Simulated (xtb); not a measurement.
**BSi2H6F: geometry relaxation (part 1 of 3)**

BSi2H6F, computed with GFN2-xTB (xtb 6.7.1).

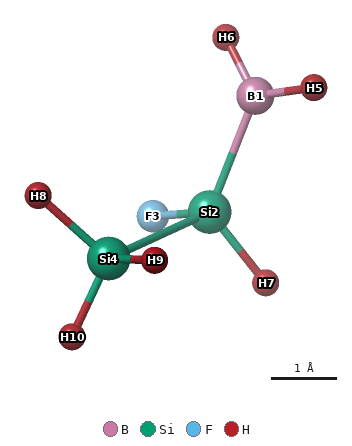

The input geometry (ball-and-stick view, seen at a tilt; atoms are numbered from 1 in the order of the input). Bond lengths as drawn: B–H 1.15 to 1.20 Å, B–Si 1.96 Å, F–Si 1.56 Å, H–Si 1.34 to 1.49 Å and Si–Si 2.49 Å.

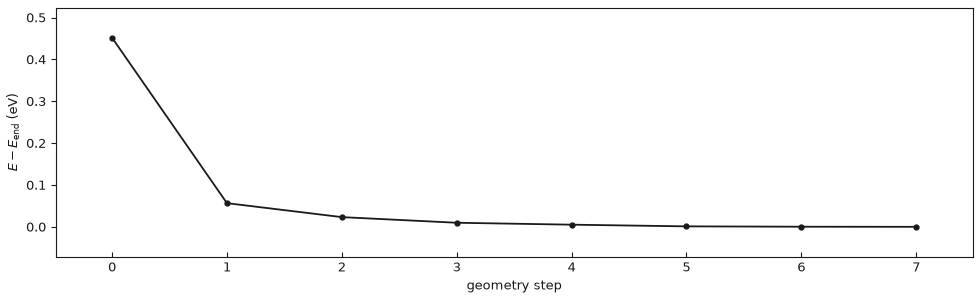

Progress of the relaxation, step by step (steps are counted from 0).

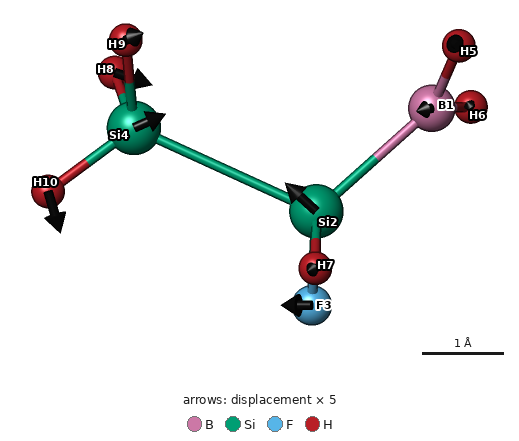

The starting structure with the displacements as black arrows, magnified 5 times (ball-and-stick view, seen on its broad side). The two geometries are laid on each other by the best rigid fit. The largest moves after the best rigid fit, 0.11 Å, are those of Si2 and H10. By element the largest moves are H 0.11 Å, Si 0.11 Å, F 0.08 Å, B 0.05 Å. Among the contacts that change: Si2–Si4 2.491 → 2.332 Å, Si4–H10 1.344 → 1.465 Å, Si2–F3 1.562 → 1.638 Å, Si2–H7 1.412 → 1.472 Å. Among the angles that change: H5–B1–H6 121.3° → 116.7°, Si2–Si4–H10 117.6° → 113.7°, H8–Si4–H9 102.7° → 106.4°. The energy falls by 0.452 eV in 7 geometry steps. (Atoms are counted from 1 in the order of the input.)

The input that produced these results follows, with the program's output.

## Input file (input.xyz)
```
10

B     -0.30825000     1.94783000    -0.55653000
Si     0.57712000     0.21203000    -0.77010000
F      0.21747000    -0.46124000    -2.13253000
Si    -0.19726000    -1.45132000     0.91477000
H      0.09624000     2.69050000     0.29906000
H     -1.19948000     2.23157000    -1.21926000
H      1.98509000     0.11111000    -0.76363000
H     -1.67708000    -1.59795000     0.96546000
H      0.12114000    -0.96307000     2.24616000
H      0.32492000    -2.68851000     0.85278000
```

Command:
```bash
xtb input.xyz --gfn 2 --chrg 0 -o lax > input.out
```

## The program's output
```
* xtb version 6.7.1
   ID    Z sym.   atoms
    1    5 B      1
    2   14 Si     2, 4
    3    9 F      3
    4    1 H      5-10

           -------------------------------------------------
          |                Calculation Setup                |
           -------------------------------------------------

          program call               : xtb input.xyz --gfn 2 --chrg 0 -o lax
          coordinate file            : input.xyz
          omp threads                :                     1

           -------------------------------------------------
          |                 G F N 2 - x T B                 |
           -------------------------------------------------

      * Hamiltonian:
        H0-scaling (s, p, d)           1.850000    2.230000    2.230000
        zeta-weighting                 0.500000
      * Dispersion:
        s8                             2.700000
        a1                             0.520000
        a2                             5.000000
        s9                             5.000000
      * Repulsion:
        kExp                           1.500000    1.000000
        rExp                           1.000000
      * Coulomb:
        alpha                          2.000000
        third order                    shell-resolved
        anisotropic                    true
        a3                             3.000000
        a5                             4.000000
        cn-shift                       1.200000
        cn-exp                         4.000000
        max-rad                        5.000000

          ...................................................
          :                      SETUP                      :
          :.................................................:
          :  # basis functions                  34          :
          :  # atomic orbitals                  32          :
          :  # shells                           16          :
          :  # electrons                        24          :
          :  max. iterations                   250          :
          :  Hamiltonian                  GFN2-xTB          :
          :  restarted?                      false          :
          :  GBSA solvation                  false          :
          :  PC potential                    false          :
          :  electronic temp.          300.0000000     K    :
          :  accuracy                    1.0000000          :
          :  -> integral cutoff          0.2500000E+02      :
          :  -> integral neglect         0.1000000E-07      :
          :  -> SCF convergence          0.1000000E-05 Eh   :
          :  -> wf. convergence          0.1000000E-03 e    :
          :  Broyden damping             0.4000000          :
          :  net charge                          0          :
          :  unpaired electrons                  0          :
          ...................................................

 iter      E             dE          RMSdq      gap      omega  full diag
   1    -12.4433542 -0.124434E+02  0.867E+00    2.59       0.0  T
   2    -12.4757813 -0.324272E-01  0.657E+00    0.83       1.0  T
   3    -12.5216183 -0.458369E-01  0.423E+00    2.67       1.0  T
   4    -12.5977119 -0.760936E-01  0.220E+00    1.80       1.0  T
   5    -12.5983833 -0.671350E-03  0.156E+00    1.84       1.0  T
   6    -12.5988116 -0.428326E-03  0.463E-01    1.79       1.0  T
   7    -12.5989346 -0.122999E-03  0.312E-01    1.74       1.0  T
   8    -12.5988491  0.854763E-04  0.239E-01    1.70       1.0  T
   9    -12.5989439 -0.948053E-04  0.626E-02    1.73       1.0  T
  10    -12.5989511 -0.716668E-05  0.232E-02    1.75       1.4  T
  11    -12.5989518 -0.683236E-06  0.103E-02    1.75       3.1  T
  12    -12.5989518  0.516344E-08  0.556E-03    1.75       5.7  T
  13    -12.5989517  0.459614E-08  0.322E-03    1.75       9.8  T
  14    -12.5989518 -0.560288E-07  0.522E-04    1.75      60.6  T
  15    -12.5989518 -0.181626E-08  0.135E-04    1.75     234.6  T

   *** convergence criteria satisfied after 15 iterations ***

         #    Occupation            Energy/Eh            Energy/eV
      -------------------------------------------------------------
         1        2.0000           -0.8498181             -23.1247
       ...           ...                  ...                  ...
         6        2.0000           -0.5039788             -13.7140
         7        2.0000           -0.4828450             -13.1389
         8        2.0000           -0.4437264             -12.0744
         9        2.0000           -0.4304686             -11.7136
        10        2.0000           -0.4217481             -11.4764
        11        2.0000           -0.3965227             -10.7899
        12        2.0000           -0.3504389              -9.5359 (HOMO)
        13                         -0.2861830              -7.7874 (LUMO)
        14                         -0.1975365              -5.3752
        15                         -0.1816821              -4.9438
        16                         -0.1736247              -4.7246
        17                         -0.1532278              -4.1695
       ...                                ...                  ...
        32                          1.0912244              29.6937
      -------------------------------------------------------------
                  HL-Gap            0.0642559 Eh            1.7485 eV
             Fermi-level           -0.3183110 Eh           -8.6617 eV

 SCC (total)                   0 d,  0 h,  0 min,  0.007 sec
 SCC setup                      ...        0 min,  0.000 sec (  1.391%)
 Dispersion                     ...        0 min,  0.000 sec (  1.089%)
 classical contributions        ...        0 min,  0.000 sec (  0.241%)
 integral evaluation            ...        0 min,  0.001 sec ( 15.692%)
 iterations                     ...        0 min,  0.004 sec ( 53.207%)
 molecular gradient             ...        0 min,  0.002 sec ( 26.708%)
 printout                       ...        0 min,  0.000 sec (  1.553%)

         :::::::::::::::::::::::::::::::::::::::::::::::::::::
         ::                     SUMMARY                     ::
         :::::::::::::::::::::::::::::::::::::::::::::::::::::
         :: total energy             -12.491472323176 Eh    ::
         :: gradient norm              0.137129965220 Eh/a0 ::
         :: HOMO-LUMO gap              1.748490929905 eV    ::
         ::.................................................::
         :: SCC energy               -12.598943677938 Eh    ::
         :: -> isotropic ES            0.040544456455 Eh    ::
         :: -> anisotropic ES          0.002201713552 Eh    ::
         :: -> anisotropic XC          0.001418178924 Eh    ::
         :: -> dispersion             -0.005673470036 Eh    ::
         :: repulsion energy           0.107471354762 Eh    ::
         :: add. restraining           0.000000000000 Eh    ::
         :: total charge              -0.000000000000 e     ::
         :::::::::::::::::::::::::::::::::::::::::::::::::::::

      -----------------------------------------------------------
     |                   =====================                   |
     |                        A N C O P T                        |
     |                   =====================                   |
     |               Approximate Normal Coordinate               |
     |                Rational Function Optimizer                |
      -----------------------------------------------------------
      -----------------------------------------------------------
     |                   =====================                   |
     |                        A N C O P T                        |
     |                   =====================                   |
     |               Approximate Normal Coordinate               |
     |                Rational Function Optimizer                |
      -----------------------------------------------------------

          ...................................................
          :                      SETUP                      :
          :.................................................:
          :   optimization level               lax          :
          :   max. optcycles                   200          :
          :   ANC micro-cycles                  20          :
          :   degrees of freedom                24          :
          :.................................................:
          :   RF solver                   davidson          :
          :   write xtbopt.log                true          :
          :   linear?                        false          :
          :   energy convergence         0.2000000E-04 Eh   :
          :   grad. convergence          0.2500000E-02 Eh/α :
          :   maxmium RF displ.          1.0000000          :
          :   Hlow (freq-cutoff)         0.1000000E-01      :
          :   Hmax (freq-cutoff)         5.0000000          :
          :   S6 in model hess.         20.0000000          :
          ...................................................

generating ANC from exact Hessian ...
Using Lindh-Hessian (1995)
 Shifting diagonal of input Hessian by    1.0282871563445544E-002
 Lowest  eigenvalues of input Hessian
    0.000000    0.010000    0.000000    0.000000    0.000000    0.000000
    0.000000    0.010505    0.010711    0.011686    0.012050    0.015156
    0.016170    0.021413    0.024620    0.032185    0.039064    0.046952
 Highest eigenvalues
    0.561357    0.586032    0.763394    0.844044    0.886733    1.844264

........................................................................
.............................. CYCLE    1 ..............................
........................................................................

 iter      E             dE          RMSdq      gap      omega  full diag
   1    -12.5989518 -0.125990E+02  0.544E-05    1.75       0.0  T
   2    -12.5989518 -0.243006E-11  0.192E-05    1.75    1648.3  T
   3    -12.5989518 -0.898837E-12  0.254E-05    1.75    1243.7  T
     SCC iter.                  ...        0 min,  0.001 sec
     gradient                   ...        0 min,  0.002 sec
 * total energy  :   -12.4914723 Eh     change       -0.8547474E-10 Eh
   gradient norm :     0.1371297 Eh/α   predicted     0.0000000E+00 (-100.00%)
   displ. norm   :     0.3323433 α      lambda       -0.2561904E-01
   maximum displ.:     0.1578772 α      in ANC's #15, #7, #8, ...

........................................................................
.............................. CYCLE    2 ..............................
........................................................................

 iter      E             dE          RMSdq      gap      omega  full diag
   1    -12.5969794 -0.125970E+02  0.105E+00    2.01       0.0  T
   2    -12.5972363 -0.256874E-03  0.725E-01    1.98       1.0  T
   3    -12.5972441 -0.786166E-05  0.247E-01    1.98       1.0  T
   4    -12.5972379  0.621610E-05  0.146E-01    1.95       1.0  T
   5    -12.5972750 -0.370705E-04  0.544E-02    1.97       1.0  T
   6    -12.5972763 -0.128728E-05  0.189E-02    1.97       1.7  T
   7    -12.5972766 -0.322844E-06  0.833E-03    1.97       3.8  T
   8    -12.5972767 -0.139960E-06  0.239E-03    1.97      13.3  T
   9    -12.5972768 -0.118846E-08  0.512E-04    1.97      61.8  T
  10    -12.5972768 -0.131239E-09  0.241E-04    1.97     131.2  T
     SCC iter.                  ...        0 min,  0.003 sec
     gradient                   ...        0 min,  0.002 sec
 * total energy  :   -12.5059934 Eh     change       -0.1452110E-01 Eh
   gradient norm :     0.0417695 Eh/α   predicted    -0.1422435E-01 (  -2.04%)
   displ. norm   :     0.1945212 α      lambda       -0.3475301E-02
   maximum displ.:     0.1253925 α      in ANC's #14, #8, #15, ...

........................................................................
.............................. CYCLE    3 ..............................
........................................................................

 iter      E             dE          RMSdq      gap      omega  full diag
   1    -12.5918027 -0.125918E+02  0.665E-01    1.88       0.0  T
   2    -12.5918347 -0.319901E-04  0.414E-01    1.88       1.0  T
   3    -12.5918366 -0.186032E-05  0.101E-01    1.87       1.0  T
   4    -12.5918391 -0.251088E-05  0.747E-02    1.88       1.0  T
   5    -12.5918486 -0.955891E-05  0.300E-02    1.88       1.1  T
   6    -12.5918488 -0.182847E-06  0.125E-02    1.88       2.5  T
   7    -12.5918490 -0.158616E-06  0.858E-03    1.88       3.7  T
   8    -12.5918490 -0.615707E-07  0.536E-03    1.88       5.9  T
   9    -12.5918490 -0.145671E-07  0.138E-03    1.88      22.9  T
  10    -12.5918490 -0.258652E-08  0.342E-04    1.88      92.4  T
  11    -12.5918490 -0.145423E-09  0.133E-04    1.88     237.7  T
     SCC iter.                  ...        0 min,  0.003 sec
     gradient                   ...        0 min,  0.002 sec
 * total energy  :   -12.5072188 Eh     change       -0.1225393E-02 Eh
   gradient norm :     0.0219722 Eh/α   predicted    -0.1803401E-02 (  47.17%)
   displ. norm   :     0.1675250 α      lambda       -0.1398947E-02
   maximum displ.:     0.1203478 α      in ANC's #7, #8, #9, ...

........................................................................
.............................. CYCLE    4 ..............................
........................................................................

 iter      E             dE          RMSdq      gap      omega  full diag
   1    -12.5921559 -0.125922E+02  0.733E-01    1.91       0.0  T
   2    -12.5922003 -0.444099E-04  0.455E-01    1.92       1.0  T
   3    -12.5921888  0.114704E-04  0.118E-01    1.90       1.0  T
   4    -12.5922085 -0.196418E-04  0.451E-02    1.92       1.0  T
   5    -12.5922121 -0.361782E-05  0.241E-02    1.91       1.3  T
   6    -12.5922122 -0.129969E-06  0.128E-02    1.91       2.5  T
   7    -12.5922122 -0.585352E-08  0.479E-03    1.91       6.6  T
   8    -12.5922123 -0.987016E-07  0.197E-03    1.91      16.1  T
   9    -12.5922123 -0.374286E-08  0.507E-04    1.91      62.4  T
  10    -12.5922123 -0.127274E-09  0.247E-04    1.91     127.9  T
     SCC iter.                  ...        0 min,  0.002 sec
     gradient                   ...        0 min,  0.002 sec
 * total energy  :   -12.5077130 Eh     change       -0.4941393E-03 Eh
   gradient norm :     0.0120707 Eh/α   predicted    -0.7191054E-03 (  45.53%)
   displ. norm   :     0.1161316 α      lambda       -0.6321445E-03
   maximum displ.:     0.0549343 α      in ANC's #8, #5, #14, ...

........................................................................
.............................. CYCLE    5 ..............................
........................................................................

 iter      E             dE          RMSdq      gap      omega  full diag
   1    -12.5938357 -0.125938E+02  0.370E-01    1.94       0.0  T
   2    -12.5938451 -0.935157E-05  0.245E-01    1.93       1.0  T
   3    -12.5938393  0.577199E-05  0.614E-02    1.93       1.0  T
   4    -12.5938479 -0.857103E-05  0.292E-02    1.92       1.1  T
   5    -12.5938490 -0.108549E-05  0.126E-02    1.93       2.5  T
   6    -12.5938490 -0.901008E-08  0.406E-03    1.93       7.8  T
   7    -12.5938490 -0.236730E-08  0.140E-03    1.93      22.6  T
   8    -12.5938490  0.340410E-09  0.650E-04    1.93      48.7  T
   9    -12.5938490 -0.114191E-08  0.410E-04    1.93      77.1  T
     SCC iter.                  ...        0 min,  0.002 sec
     gradient                   ...        0 min,  0.002 sec
 * total energy  :   -12.5078823 Eh     change       -0.1693588E-03 Eh
   gradient norm :     0.0096203 Eh/α   predicted    -0.3203338E-03 (  89.15%)
   displ. norm   :     0.0719387 α      lambda       -0.3224212E-03
   maximum displ.:     0.0401071 α      in ANC's #5, #8, #6, ...
```

Time and hardware: the xtb run behind this (10 atoms in its input) took 0.09 s on one thread of Intel Xeon at 2.7 GHz. The host was shared with other jobs, which can slow a run.
